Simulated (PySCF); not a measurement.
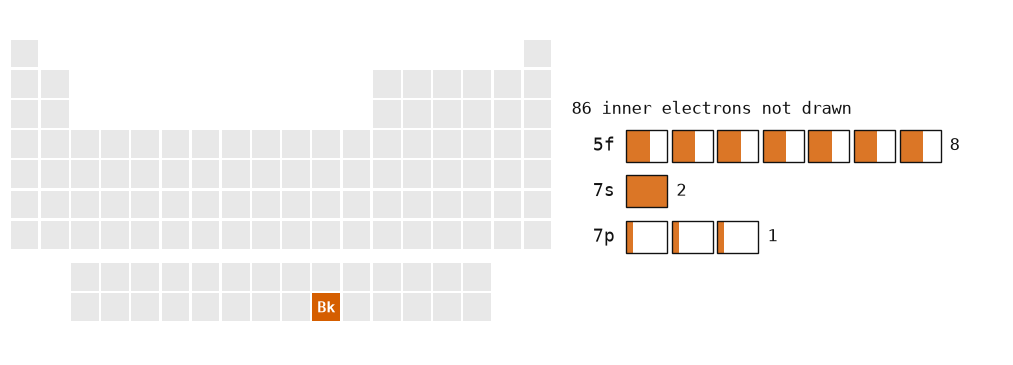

**Figure 1.** Left, the place of berkelium in the periodic table; right, the outer shells of the nominal configuration: a box for each of the 2l + 1 orbitals, shaded by the share of the shell that is filled, with the electron count at the right.

## Bk: atomic calculation

System: Bk, configuration 1s2 2s2 2p6 3s2 3p6 3d10 4s2 4p6 4d10 4f14 5s2 5p6 5d10 5f8 6s2 6p6 7s2 7p1, multiplicity 8.
Method: unrestricted HF, cc-pVDZ-X2C, spin-free X2C-1e, Gaussian nucleus (PySCF).

The input:
```python
from pyscf import gto, scf, dft, mp, cc
import basis_set_exchange as bse
mol = gto.M(atom="Bk 0 0 0", charge=0, spin=7, symmetry="D2h",
            basis=gto.basis.parse(bse.get_basis("cc-pVDZ-X2C", elements=["Bk"], fmt="nwchem")),
            nucmod="G")
mf = scf.UHF(mol).sfx2c1e()
mf.irrep_nelec = {'Ag': (13, 13), 'B1g': (3, 3), 'B2g': (3, 3), 'B3g': (3, 3), 'Au': (2, 1), 'B1u': (10, 7), 'B2u': (9, 8), 'B3u': (9, 7)}
mf.kernel()
```

The script is an equivalent of what the driver set up; the driver started from orbitals of its own, so the log can be shorter than this script's would be, and it computed the properties (radii, ⟨L²⟩, response) afterwards. It held the occupations shell by shell, which the script's counts by irreducible representation don't always enforce.

Hardware: 1 CPU thread, shared host.

Log (extracts):
```
damping factor = 0
level_shift factor = 0
DIIS = <class 'pyscf.scf.diis.CDIIS'>
diis_start_cycle = 1
diis_space = 10
diis_damp = 0
SCF conv_tol = 1e-09
SCF conv_tol_grad = None
number electrons alpha = 52  beta = 45
cycle= 1 E= -32069.1098166173  delta_E= -0.00689  |g|= 0.0235  |ddm|= 0.147
cycle= 2 E= -32069.1114690713  delta_E= -0.00165  |g|= 0.0148  |ddm|= 0.107
cycle= 3 E= -32069.1128758093  delta_E= -0.00141  |g|= 0.0126  |ddm|= 0.139
cycle= 4 E= -32069.1146034952  delta_E= -0.00173  |g|= 0.00967  |ddm|= 0.24
cycle= 5 E= -32069.1158045896  delta_E= -0.0012  |g|= 0.00413  |ddm|= 0.308
cycle= 6 E= -32069.1159257669  delta_E= -0.000121  |g|= 0.0016  |ddm|= 0.0731
cycle= 7 E= -32069.1159386678  delta_E= -1.29e-05  |g|= 0.000757  |ddm|= 0.0275
cycle= 8 E= -32069.1159402051  delta_E= -1.54e-06  |g|= 0.000277  |ddm|= 0.0297
cycle= 9 E= -32069.1159407044  delta_E= -4.99e-07  |g|= 0.00011  |ddm|= 0.00581
cycle= 10 E= -32069.1159407574  delta_E= -5.3e-08  |g|= 2.17e-05  |ddm|= 0.00242
cycle= 11 E= -32069.1159407596  delta_E= -2.25e-09  |g|= 5.94e-06  |ddm|= 0.0011
cycle= 12 E= -32069.1159407598  delta_E= -1.49e-10  |g|= 1.27e-06  |ddm|= 0.000199
converged SCF energy = -32069.1159407598  <S^2> = 16.043483  2S+1 = 8.0730375
```

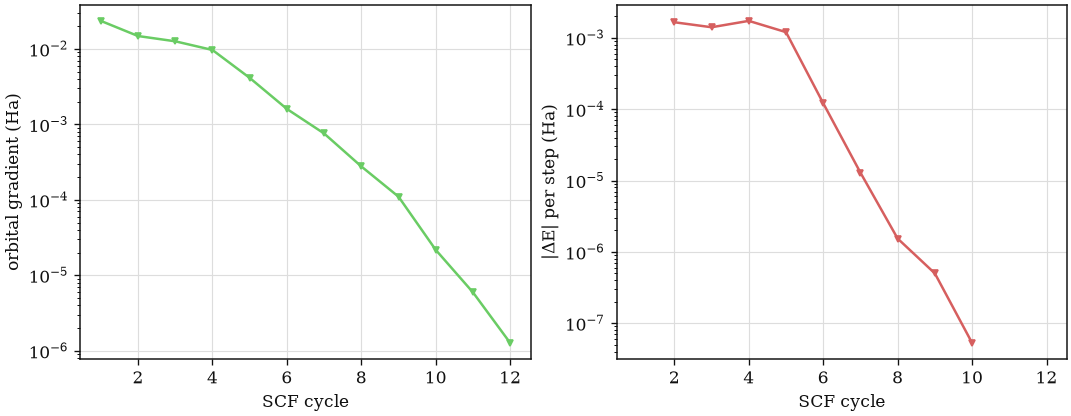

**Figure 2.** Convergence: orbital gradient and change of the energy from step to step (the smallest changes aren't drawn) against the SCF cycle. The residual falls at every step. It goes from 0.024 to 1.3×10⁻⁶ in 12 steps.

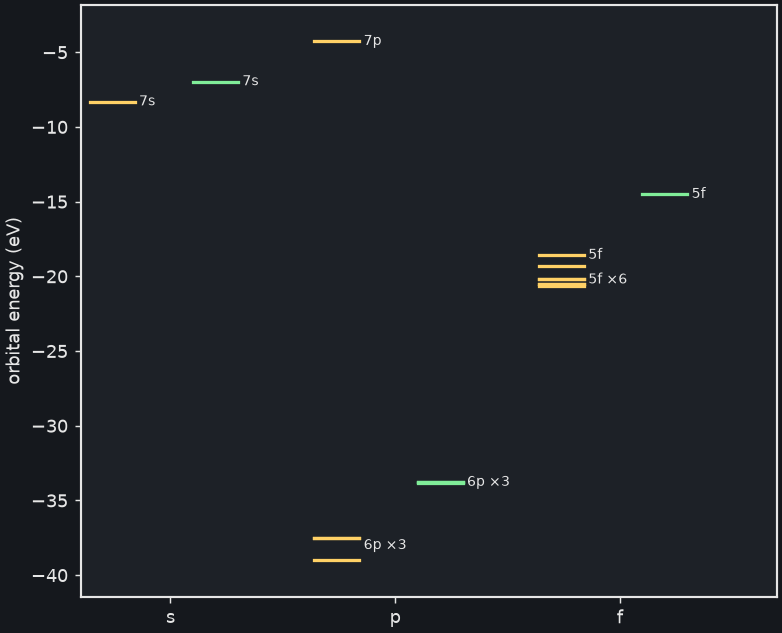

**Figure 3.** Orbital energies of the mean field, from the top down to −39.0 eV, by angular momentum, α spin at the left of each column and β at the right; ×n counts the orbitals under one label. The highest filled orbital is 7p α at −4.28 eV, the lowest empty one d α at 0.283 eV.

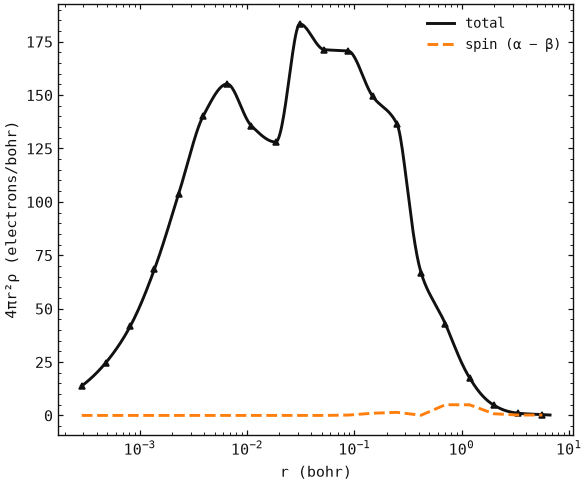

**Figure 4.** Spherically averaged radial density 4πr²ρ of the mean field and its spin part; markers are the stored points, which are sparse, and the line is a monotone interpolation between them. The largest stored value is 183 electrons/bohr at r = 0.031 bohr. Root-mean-square radii of the shells: 5d 0.844, 5f 1.26, 6s 1.42, 6p 1.74, 7s 4.05, 7p 5.46 bohr.

Summary:

- outcome: converged
- total energy: −32069.1159 hartree
- ⟨S²⟩: 16.043
- ⟨L²⟩: 14.97
- SCF iterations: 12
- CPU time: 24 s (integrals apart)

Remarks:

Radii and densities are those of the two-component orbitals, without the picture-change correction, so the innermost s shells come out slightly too small (about 1 % for 1s near Z = 40, more for heavier atoms). This is not the ground configuration of the species. ⟨L²⟩ departs from that of the intended term, so the determinant mixes terms.
